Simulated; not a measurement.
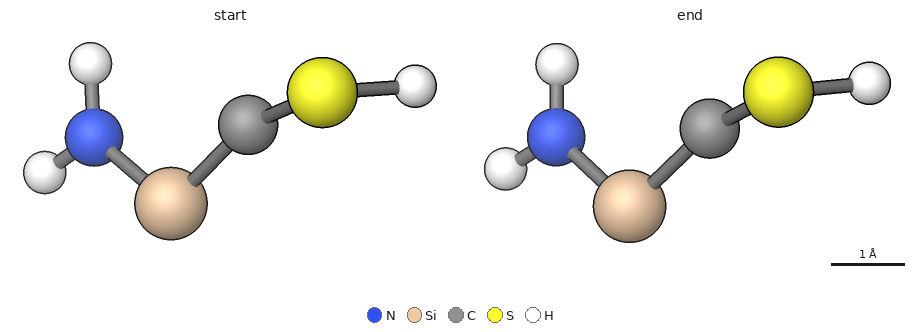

The structure of CH$_{3}$NSSi before (left) and after (right) a relaxation, at one scale.

The picture is a ball-and-stick view, seen from a free direction.



Level of theory: RKS PBE0-D4/def2-TZVP. (force threshold 0.005 eV/Å; at most 200 steps)

Q: Summarise the run.

A: After 11 geometry steps the energy has fallen by 5.38 kJ/mol. The largest force component goes from 0.73 to 0.005 eV/Å. An H atom moves most after the best rigid fit: 0.096 Å. By element the largest moves are H 0.096 Å, C 0.077 Å, S 0.072 Å, N 0.045 Å, Si 0.041 Å. Near-neighbour distances that change, for instance: H–S 1.415 → 1.379 Å, N–Si 1.735 → 1.710 Å, C–S 1.618 → 1.593 Å, H–N 1.021 → 1.005 Å. Bond angles that change, for instance: N–Si–C 109.8° → 107.8°. Cost: 46 s on 2 threads of Arm Neoverse V1, on a shared host.
